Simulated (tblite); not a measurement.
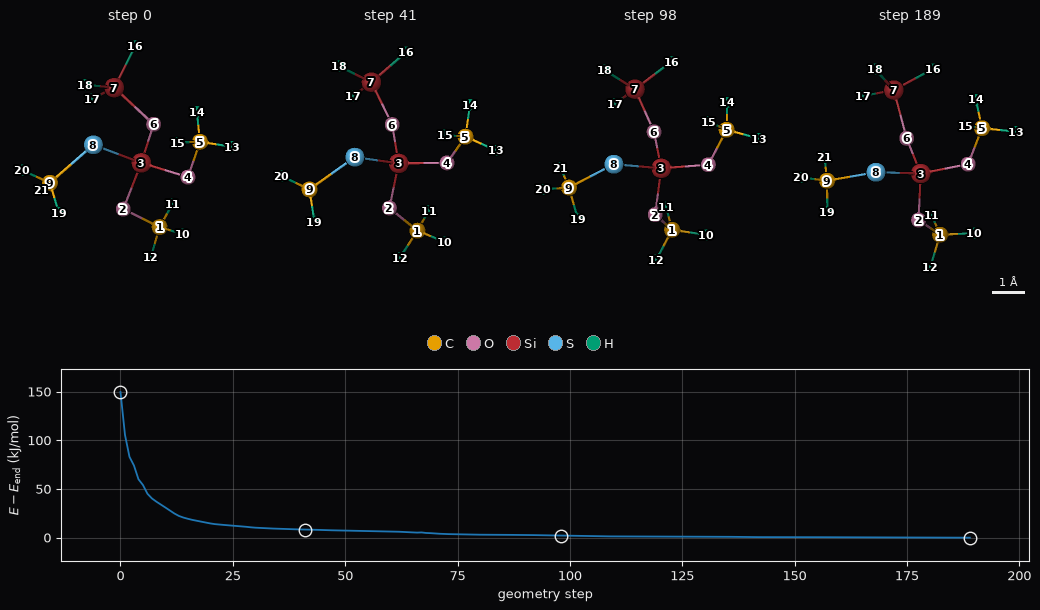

Frames of a relaxation of C3H12O3SSi2, marked on the history of the run. The picture is a ball-and-stick view, seen face on.

These are results of GFN2-xTB geometry optimisation, gas phase (tblite 0.8.0), not measurements. 

Describe the path.

Answer. The energy falls by 149.7 kJ/mol in 189 geometry steps. The atom that moves furthest after the best rigid fit is H19 (1.33 Å). Largest moves by element: H 1.33 Å, S 1.03 Å, O 1.03 Å, Si 0.50 Å, C 0.44 Å. Near-neighbour distances that change, for instance: Si7–S8 3.344 → 4.071 Å, O2–Si3 1.739 → 1.607 Å, Si3–O4 1.721 → 1.616 Å, O6–Si7 1.708 → 1.624 Å. Bond angles that change, for instance: Si3–O6–Si7 113.9° → 150.6°, C1–O2–Si3 104.7° → 127.3°, Si3–O4–C5 105.8° → 127.0°. Groups turn about Si3–O6 by about 75°, Si3–S8 by about 65°, O6–Si7 by about 50°. Cost: 3.9 s on 1 thread of Arm Neoverse N1, with other jobs on the host. From step 0 to 41: O and H atoms move most (0.73 Å), energy −141.3 kJ/mol. From step 41 to 98: H19 moves most (0.90 Å), energy −6.20 kJ/mol. From step 98 to 189: H atoms move most (0.56 Å), energy −2.16 kJ/mol.

```
step  E − E(0), kJ/mol
   0              0.00
   1            -43.98
   2            -66.57
   3            -75.52
   4            -89.61
   5            -95.55
   6           -104.51
   7           -109.37
   8           -112.70
   9           -115.66
  10           -118.71
  19           -134.15
  29           -139.01
  38           -140.95
  48           -142.18
  57           -142.91
  67           -144.28
  76           -146.33
  85           -146.75
  95           -147.24
 104           -148.10
 114           -148.45
 123           -148.56
 132           -148.68
 142           -149.10
 151           -149.16
 161           -149.27
 170           -149.34
 180           -149.47
 189           -149.67
```
